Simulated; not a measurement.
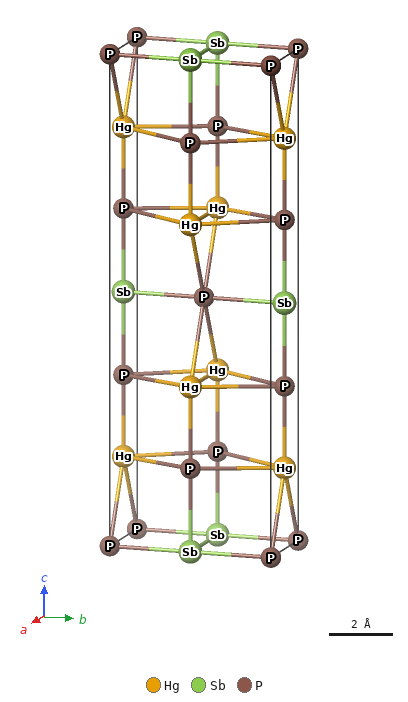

**Figure 1.** The structure as given in the input (ball-and-stick view of the cell 2 times as large as that of the calculation, set on its symmetry axes, seen slightly off an axis). An atom can appear more than once, as a periodic image.

Geometry relaxation of Hg2SbP3 (part 1 of 2)

System: Hg2SbP3 (Immm, 6 atoms in the cell).
Method: DFT, r2SCAN+rVV10, plane waves, PAW, no spin polarisation.

The structure was built on a prototype by a generator; it need not be a known phase. The geometry comes from this level: PBEsol.

### The input
```yaml
crystal:
  lattice:
    - [-1.3667741203, 2.7355394186, 8.1027557964]
    - [1.3667741203, -2.7355394186, 8.1027557964]
    - [1.3667741203, 2.7355394186, -8.1027557964]
  atoms:
    - { symbol: Hg, position: [0.8350897239, 0.3350897239, 0.5] }
    - { symbol: Hg, position: [0.1649102761, 0.6649102761, 0.5] }
    - { symbol: Sb, position: [0.5, 0.0, 0.5] }
    - { symbol: P, position: [0.0, 0.0, 0.0] }
    - { symbol: P, position: [0.3308417726, 0.8308417726, 0.5] }
    - { symbol: P, position: [0.6691582274, 0.1691582274, 0.5] }
kpoints:
  mp_grid: { grid: [10, 10, 10] }
hamiltonian:
  xc: r2scan
  dispersion: rvv10
scf:
  occupations: { method: fermi_dirac, width: 0.03 }
relax:
  f_tol: 0.01
  cell: {}
  max_steps: 120
```

Machine: 2 threads of Intel Xeon (Granite Rapids), 32 GiB of memory available, shared host.

Launched with:
```bash
dft run input.yaml --threads 2 --pin off --max-ram 2211MiB --backend cpu --events-out ev --progress --plain --runs-dir out
```

### Output
```
basis.fft_grid_basis auto: the FFT boxes are laid along the combinations [[1, 0, 1], [0, 1, 1], [0, 0, 1]] of the cell's own vectors, 5.471, 2.734 and 8.661 Å long. The dense box has 45×24×72 points. Along the cell's own vectors, as sized, it would have 72×72×72, 4.80 times as many. Of the 8 symmetry operations that the crystal satisfies within crystal.symmetry.tolerance (time reversal apart; of a slab, those that keep its plane) the dense box along the cell's own vectors carries 8, and the one as laid loses 6 of those. basis.fft_grid_basis: typed keeps the cell's own vectors: state it where this run's energies or levels are differenced outside the engine with another run's, or held beside a run that keeps those vectors.
Engine: dft, x86_64-unknown-linux-gnu
Pseudopotentials: kind: paw
Pseudopotential: Hg, paw, valence charge 20, recommended cutoff 500 eV (meta_gga), Hg.paw
Pseudopotential: Sb, paw, valence charge 15, recommended cutoff 500 eV (meta_gga), Sb.paw
Pseudopotential: P, paw, valence charge 5, recommended cutoff 500 eV (meta_gga), P.paw
Functional definition: r2SCAN+rVV10
  parameter k0 = 0.174
  parameter k1 = 0.065
  parameter a1 = 4.9479
  exchange = r2scan_x(k0 = k0, k1 = k1, a1 = a1)
  correlation = r2scan_c + rvv10(11.95, 0.0093)
Crystal: 6 atoms, lattice volume = 121.180 Å³
Basis set: ecut = 500 eV, 3021 PW (Γ), FFT grids on a1+a3, a2+a3, a3, exchange–correlation on 180×96×288 points (64 copies of the dense FFT grid, shifted against one another)
Bands: 42, of which v1, the nominal top of the filled ones, is band 35 counted from 1 (34 counted from 0)
Symmetry: 8 space group operations
Space group: Immm (ITA 71), of the structure as read, at distance tolerance 4.9e-5 Å
k-points: 171 of 1000
Non-local potential: Hg, projectors of the file, l = 0: 3, l = 1: 2, l = 2: 2, l = 3: 1
Non-local potential: Sb, projectors of the file, l = 0: 2, l = 1: 2, l = 2: 2, l = 3: 2
Non-local potential: P, projectors of the file, l = 0: 2, l = 1: 2, l = 2: 2
PAW form: soft (Blöchl's): semilocal exchange-correlation on the pseudo side does not see the compensation charge
rVV10 density: all electrons in the spheres
PAW frozen core: Hg, regenerated for the run's functional (the file was generated under x = pbe(κ = 0.804, μ = 0.2195149727645171), c = pbe(β = 0.06672455060314922))
PAW frozen core: Sb, regenerated for the run's functional (the file was generated under x = pbe(κ = 0.804, μ = 0.2195149727645171), c = pbe(β = 0.06672455060314922))
PAW frozen core: P, regenerated for the run's functional (the file was generated under x = pbe(κ = 0.804, μ = 0.2195149727645171), c = pbe(β = 0.06672455060314922))
PAW one-centre angular grid: Hg, 590 points (default); XC on 160 Gauss nodes
PAW one-centre angular grid: Sb, 590 points (default); XC on 160 Gauss nodes
PAW one-centre angular grid: P, 302 points (default); XC on 160 Gauss nodes
Initial density: superposition of atomic densities (neutral atoms: chi_scale 0, normalization atom), corrected by the library's trained network
Initial wavefunctions: pseudopotential atomic-orbital guess
Functional: x = r2scan, c = r2scan + rvv10(b = 11.95, C = 0.0093); τ floored in thin density (d = 2e-4 eV/Å³)
SCF iter   1: F=—  HF=-36419.595907 eV  |F-HF|=—  |Δ(HF+E_count)|=         —  Δρ=7.78e-3  dr2=8.58e-2  dr2_τ=2.27e-2  ethr=1.77e-3  ⟨swp⟩=8.9  Hψ=32894  notcnv=0  defer=9
preconditioner: auto → Kerker (q_TF=auto, 2.490 Å⁻¹)  [metal: Δε(μ)=0.013 eV  Ē_g=9.518 eV  σ=0.030 eV  W_gap=0.11  n_scr=28 (ndim 8)  ℏωp=22.4 eV  f_vac=0.000  D(μ)=2.31/eV (n_scr^D=12)]
SCF iter   2: F=—  HF=-36419.632387 eV  |F-HF|=—  |Δ(HF+E_count)|=   3.65e-2  Δρ=4.11e-3  dr2=2.18e-2  dr2_τ=1.64e-3  ethr=1.23e-4  ⟨swp⟩=3.1  Hψ=13809  notcnv=0  defer=216
SCF iter   3: F=—  HF=-36419.631194 eV  |F-HF|=—  |Δ(HF+E_count)|=   1.19e-3  Δρ=1.06e-3  dr2=1.62e-3  dr2_τ=4.39e-5  ethr=3.11e-5  ⟨swp⟩=2.2  Hψ=10541  notcnv=0  defer=216
SCF iter   4: F=—  HF=-36419.631250 eV  |F-HF|=—  |Δ(HF+E_count)|=   5.63e-5  Δρ=2.12e-4  dr2=1.29e-4  dr2_τ=3.24e-6  ethr=2.32e-6  ⟨swp⟩=2.4  Hψ=9404  notcnv=0  defer=216
SCF iter   5: F=—  HF=-36419.631259 eV  |F-HF|=—  |Δ(HF+E_count)|=   9.19e-6  Δρ=7.15e-5  dr2=2.00e-5  dr2_τ=4.05e-7  ethr=1.84e-7  ⟨swp⟩=2.6  Hψ=11321  notcnv=0  defer=216
SCF iter   6: F=—  HF=-36419.631181 eV  |F-HF|=—  |Δ(HF+E_count)|=   7.82e-5  Δρ=2.91e-5  dr2=2.13e-6  dr2_τ=8.20e-8  ethr=2.85e-8  ⟨swp⟩=2.0  Hψ=11534  notcnv=0  defer=216
SCF iter   7: F=—  HF=-36419.631181 eV  |F-HF|=—  |Δ(HF+E_count)|=   9.73e-8  Δρ=9.70e-6  dr2=2.15e-7  dr2_τ=5.26e-9  ethr=3.04e-9  ⟨swp⟩=3.0  Hψ=11978  notcnv=0  defer=216
SCF iter   8: F=-36419.631181 eV  HF=-36419.631181 eV  |F-HF|=5.78e-9  |Δ(HF+E_count)|=   4.04e-9  Δρ=2.52e-6  dr2=1.33e-8  dr2_τ=6.32e-10  ethr=1.43e-10  ⟨swp⟩=5.0  Hψ=24516  notcnv=0
SCF 1 converged in 8 iterations: F = -36419.631181 eV  dr2 = 1.33e-8
  greatest PAW one-centre occupation: 1.001 electrons in one spin orbital (limit 2), on the Hg atom at site 1 (counted from 0), in its partial waves of l = 0
relax step   1: F+E_penalty+E_count = -36419.63118093 eV  Δ(F+E_penalty+E_count) = +0.000e0 eV  max|allowed force component| = 2.345e-1 eV/Å  Δτ_max = 0.0000 Å  P = +1.219 GPa  Ω = 121.180 Å³  (8 SCF iters, dr2 threshold 1.00e-7 eV, accepted)
Crystal: 6 atoms, lattice volume = 124.091 Å³
Basis set: ecut = 500 eV, 3129 PW (Γ), FFT grids on a1+a3, a2+a3, a3, exchange–correlation on 180×96×288 points (64 copies of the dense FFT grid, shifted against one another)
rVV10 density: all electrons in the spheres
Initial density: handed on by an earlier stage of this run
Initial wavefunctions: those handed on with the density
iter 1 solved again at ethr=2.42e-5 eV; its pass at ethr=3.10e-3 eV (dr2=1.70e-2 eV) is discarded
SCF iter   1: F=—  HF=-36419.170632 eV  |F-HF|=—  |Δ(HF+E_count)|=         —  Δρ=5.20e-3  dr2=1.79e-2  dr2_τ=1.07e0  ethr=2.42e-5  ⟨swp⟩=2.4  Hψ=41609  notcnv=0
preconditioner: auto → Kerker (q_TF=auto, 2.480 Å⁻¹)  [metal: Δε(μ)=0.010 eV  Ē_g=9.273 eV  σ=0.030 eV  W_gap=0.09  n_scr=28 (ndim 8)  ℏωp=22.1 eV  f_vac=0.000  D(μ)=2.33/eV (n_scr^D=12)]
SCF iter   2: F=—  HF=-36419.653679 eV  |F-HF|=—  |Δ(HF+E_count)|=   4.83e-1  Δρ=2.82e-3  dr2=1.13e-2  dr2_τ=9.85e-4  ethr=2.42e-5  ⟨swp⟩=3.3  Hψ=16161  notcnv=0  defer=1
SCF iter   3: F=—  HF=-36419.653258 eV  |F-HF|=—  |Δ(HF+E_count)|=   4.21e-4  Δρ=1.91e-3  dr2=5.59e-3  dr2_τ=1.71e-4  ethr=1.61e-5  ⟨swp⟩=1.0  Hψ=7223  notcnv=0
SCF iter   4: F=—  HF=-36419.653100 eV  |F-HF|=—  |Δ(HF+E_count)|=   1.58e-4  Δρ=3.02e-4  dr2=1.57e-4  dr2_τ=8.19e-6  ethr=7.98e-6  ⟨swp⟩=2.1  Hψ=10597  notcnv=0
SCF iter   5: F=—  HF=-36419.653060 eV  |F-HF|=—  |Δ(HF+E_count)|=   3.92e-5  Δρ=1.42e-4  dr2=7.04e-5  dr2_τ=1.91e-6  ethr=2.24e-7  ⟨swp⟩=2.3  Hψ=11306  notcnv=0
SCF iter   6: F=—  HF=-36419.653055 eV  |F-HF|=—  |Δ(HF+E_count)|=   5.16e-6  Δρ=5.92e-5  dr2=1.04e-5  dr2_τ=1.83e-7  ethr=1.01e-7  ⟨swp⟩=2.7  Hψ=10616  notcnv=0
SCF iter   7: F=—  HF=-36419.653054 eV  |F-HF|=—  |Δ(HF+E_count)|=   1.37e-6  Δρ=2.73e-5  dr2=1.44e-6  dr2_τ=2.87e-8  ethr=1.49e-8  ⟨swp⟩=2.0  Hψ=10055  notcnv=0
SCF iter   8: F=-36419.653053 eV  HF=-36419.653054 eV  |F-HF|=1.97e-7  |Δ(HF+E_count)|=   2.46e-7  Δρ=1.41e-5  dr2=3.72e-7  dr2_τ=7.08e-9  ethr=8.57e-10  ⟨swp⟩=4.2  Hψ=23618  notcnv=0
SCF 2 converged in 8 iterations: F = -36419.653053 eV  dr2 = 3.72e-7
relax step   2: F+E_penalty+E_count = -36419.65305332 eV  Δ(F+E_penalty+E_count) = -2.187e-2 eV  max|allowed force component| = 2.665e-1 eV/Å  Δτ_max = 0.0802 Å  P = -0.843 GPa  Ω = 124.091 Å³  energy of the carried Pulay correction = -7.014e-4 eV  (8 SCF iters, dr2 threshold 6.00e-7 eV, accepted)
Crystal: 6 atoms, lattice volume = 122.676 Å³
Basis set: ecut = 500 eV, 3093 PW (Γ), FFT grids on a1+a3, a2+a3, a3, exchange–correlation on 180×96×288 points (64 copies of the dense FFT grid, shifted against one another)
rVV10 density: all electrons in the spheres
iter 1 solved again at ethr=9.20e-6 eV; its pass at ethr=3.10e-3 eV (dr2=6.44e-3 eV) is discarded
SCF iter   1: F=—  HF=-36419.416758 eV  |F-HF|=—  |Δ(HF+E_count)|=         —  Δρ=3.03e-3  dr2=6.06e-3  dr2_τ=5.77e-1  ethr=9.20e-6  ⟨swp⟩=2.3  Hψ=38477  notcnv=0
preconditioner: auto → Kerker (q_TF=auto, 2.485 Å⁻¹)  [metal: Δε(μ)=0.004 eV  Ē_g=9.300 eV  σ=0.030 eV  W_gap=0.03  n_scr=28 (ndim 8)  ℏωp=22.2 eV  f_vac=0.000  D(μ)=2.46/eV (n_scr^D=12)]
SCF iter   2: F=—  HF=-36419.675774 eV  |F-HF|=—  |Δ(HF+E_count)|=   2.59e-1  Δρ=1.78e-3  dr2=3.56e-3  dr2_τ=3.74e-4  ethr=8.66e-6  ⟨swp⟩=3.0  Hψ=15859  notcnv=0
SCF iter   3: F=—  HF=-36419.676030 eV  |F-HF|=—  |Δ(HF+E_count)|=   2.56e-4  Δρ=1.17e-3  dr2=1.60e-3  dr2_τ=8.10e-5  ethr=5.08e-6  ⟨swp⟩=1.0  Hψ=7186  notcnv=0
SCF iter   4: F=—  HF=-36419.676210 eV  |F-HF|=—  |Δ(HF+E_count)|=   1.80e-4  Δρ=2.65e-4  dr2=1.48e-4  dr2_τ=4.96e-6  ethr=2.29e-6  ⟨swp⟩=2.0  Hψ=10139  notcnv=0
SCF iter   5: F=—  HF=-36419.676140 eV  |F-HF|=—  |Δ(HF+E_count)|=   6.94e-5  Δρ=1.05e-4  dr2=3.23e-5  dr2_τ=6.97e-7  ethr=2.11e-7  ⟨swp⟩=2.7  Hψ=12058  notcnv=0
SCF iter   6: F=—  HF=-36419.676139 eV  |F-HF|=—  |Δ(HF+E_count)|=   1.42e-6  Δρ=4.80e-5  dr2=6.41e-6  dr2_τ=1.11e-7  ethr=4.61e-8  ⟨swp⟩=2.5  Hψ=10764  notcnv=0
SCF iter   7: F=—  HF=-36419.676138 eV  |F-HF|=—  |Δ(HF+E_count)|=   8.09e-7  Δρ=2.40e-5  dr2=1.25e-6  dr2_τ=2.32e-8  ethr=9.15e-9  ⟨swp⟩=2.5  Hψ=10196  notcnv=0
SCF iter   8: F=-36419.676138 eV  HF=-36419.676138 eV  |F-HF|=1.34e-7  |Δ(HF+E_count)|=   1.70e-7  Δρ=1.16e-5  dr2=2.67e-7  dr2_τ=5.18e-9  ethr=8.57e-10  ⟨swp⟩=4.2  Hψ=23396  notcnv=0
SCF 3 converged in 8 iterations: F = -36419.676138 eV  dr2 = 2.67e-7
relax step   3: F+E_penalty+E_count = -36419.67613794 eV  Δ(F+E_penalty+E_count) = -2.308e-2 eV  max|allowed force component| = 2.302e-2 eV/Å  Δτ_max = 0.0432 Å  P = -0.185 GPa  Ω = 122.676 Å³  energy of the carried Pulay correction = -3.626e-4 eV  (8 SCF iters, dr2 threshold 6.00e-7 eV, accepted)
Crystal: 6 atoms, lattice volume = 122.032 Å³
Basis set: ecut = 500 eV, 3069 PW (Γ), FFT grids on a1+a3, a2+a3, a3, exchange–correlation on 180×96×288 points (64 copies of the dense FFT grid, shifted against one another)
rVV10 density: all electrons in the spheres
iter 1 solved again at ethr=1.99e-6 eV; its pass at ethr=3.10e-3 eV (dr2=1.39e-3 eV) is discarded
SCF iter   1: F=—  HF=-36419.668864 eV  |F-HF|=—  |Δ(HF+E_count)|=         —  Δρ=6.29e-4  dr2=1.34e-3  dr2_τ=9.01e-3  ethr=1.99e-6  ⟨swp⟩=3.0  Hψ=40936  notcnv=0
preconditioner: auto → Kerker (q_TF=auto, 2.487 Å⁻¹)  [metal: Δε(μ)=0.008 eV  Ē_g=9.339 eV  σ=0.030 eV  W_gap=0.07  n_scr=28 (ndim 8)  ℏωp=22.3 eV  f_vac=0.000  D(μ)=2.30/eV (n_scr^D=12)]
SCF iter   2: F=—  HF=-36419.677279 eV  |F-HF|=—  |Δ(HF+E_count)|=   8.41e-3  Δρ=3.26e-4  dr2=3.60e-4  dr2_τ=5.61e-6  ethr=1.92e-6  ⟨swp⟩=2.0  Hψ=12734  notcnv=0
SCF iter   3: F=—  HF=-36419.677167 eV  |F-HF|=—  |Δ(HF+E_count)|=   1.11e-4  Δρ=1.29e-4  dr2=6.42e-5  dr2_τ=3.40e-6  ethr=5.14e-7  ⟨swp⟩=1.8  Hψ=7480  notcnv=0
SCF iter   4: F=—  HF=-36419.677162 eV  |F-HF|=—  |Δ(HF+E_count)|=   5.61e-6  Δρ=4.14e-5  dr2=9.62e-6  dr2_τ=1.23e-7  ethr=9.17e-8  ⟨swp⟩=2.0  Hψ=7957  notcnv=0
SCF iter   5: F=—  HF=-36419.677161 eV  |F-HF|=—  |Δ(HF+E_count)|=   1.06e-6  Δρ=1.51e-5  dr2=6.37e-7  dr2_τ=2.07e-8  ethr=1.37e-8  ⟨swp⟩=2.0  Hψ=8580  notcnv=0
SCF iter   6: F=-36419.677161 eV  HF=-36419.677161 eV  |F-HF|=5.07e-8  |Δ(HF+E_count)|=   5.68e-8  Δρ=5.35e-6  dr2=9.80e-8  dr2_τ=1.30e-9  ethr=8.57e-10  ⟨swp⟩=5.0  Hψ=24333  notcnv=0
SCF 4 converged in 6 iterations: F = -36419.677161 eV  dr2 = 9.80e-8
relax step   4: F+E_penalty+E_count = -36419.67716080 eV  Δ(F+E_penalty+E_count) = -1.023e-3 eV  max|allowed force component| = 1.230e-2 eV/Å  Δτ_max = 0.0031 Å  P = +0.175 GPa  Ω = 122.032 Å³  energy of the carried Pulay correction = -2.069e-4 eV  (6 SCF iters, dr2 threshold 6.00e-7 eV, accepted)
Crystal: 6 atoms, lattice volume = 122.236 Å³
Basis set: ecut = 500 eV, 3077 PW (Γ), FFT grids on a1+a3, a2+a3, a3, exchange–correlation on 180×96×288 points (64 copies of the dense FFT grid, shifted against one another)
rVV10 density: all electrons in the spheres
iter 1 solved again at ethr=4.83e-7 eV; its pass at ethr=3.10e-3 eV (dr2=3.38e-4 eV) is discarded
SCF iter   1: F=—  HF=-36419.673241 eV  |F-HF|=—  |Δ(HF+E_count)|=         —  Δρ=4.39e-4  dr2=3.06e-4  dr2_τ=8.14e-3  ethr=4.83e-7  ⟨swp⟩=3.0  Hψ=37403  notcnv=0
preconditioner: auto → Kerker (q_TF=auto, 2.486 Å⁻¹)  [metal: Δε(μ)=0.009 eV  Ē_g=9.333 eV  σ=0.030 eV  W_gap=0.07  n_scr=28 (ndim 8)  ℏωp=22.3 eV  f_vac=0.000  D(μ)=2.37/eV (n_scr^D=12)]
SCF iter   2: F=—  HF=-36419.677679 eV  |F-HF|=—  |Δ(HF+E_count)|=   4.44e-3  Δρ=2.14e-4  dr2=7.72e-5  dr2_τ=7.39e-6  ethr=4.37e-7  ⟨swp⟩=2.1  Hψ=13261  notcnv=0
SCF iter   3: F=—  HF=-36419.677683 eV  |F-HF|=—  |Δ(HF+E_count)|=   4.10e-6  Δρ=1.36e-4  dr2=3.86e-5  dr2_τ=1.28e-6  ethr=1.10e-7  ⟨swp⟩=1.2  Hψ=7239  notcnv=0
SCF iter   4: F=—  HF=-36419.677684 eV  |F-HF|=—  |Δ(HF+E_count)|=   1.08e-6  Δρ=2.35e-5  dr2=1.70e-6  dr2_τ=2.95e-8  ethr=5.51e-8  ⟨swp⟩=2.9  Hψ=12254  notcnv=0
SCF iter   5: F=—  HF=-36419.677684 eV  |F-HF|=—  |Δ(HF+E_count)|=   5.23e-9  Δρ=6.80e-6  dr2=3.88e-7  dr2_τ=1.34e-8  ethr=5.03e-10  ⟨swp⟩=5.0  Hψ=24773  notcnv=0
SCF iter   6: F=-36419.677684 eV  HF=-36419.677684 eV  |F-HF|=1.73e-9  |Δ(HF+E_count)|=   3.18e-8  Δρ=3.07e-6  dr2=1.73e-8  dr2_τ=4.31e-10  ethr=5.03e-10  ⟨swp⟩=4.6  Hψ=21688  notcnv=0
SCF 5 converged in 6 iterations: F = -36419.677684 eV  dr2 = 1.73e-8
relax step   5: F+E_penalty+E_count = -36419.67768389 eV  Δ(F+E_penalty+E_count) = -5.231e-4 eV  max|allowed force component| = 6.342e-3 eV/Å  Δτ_max = 0.0046 Å  P = +0.026 GPa  Ω = 122.236 Å³  energy of the carried Pulay correction = -2.563e-4 eV  (6 SCF iters, dr2 threshold 3.52e-7 eV, accepted)
Crystal: 6 atoms, lattice volume = 122.265 Å³
rVV10 density: all electrons in the spheres
iter 1 solved again at ethr=4.63e-8 eV; its pass at ethr=3.10e-3 eV (dr2=3.24e-5 eV) is discarded
```

Cost: the r2SCAN+rVV10 relaxation behind this (6 atoms in its input) took 3.2 min of wall time on 2 threads of Intel Xeon 6975P-C (Granite Rapids). The machine was shared with other jobs. The program was a development build.
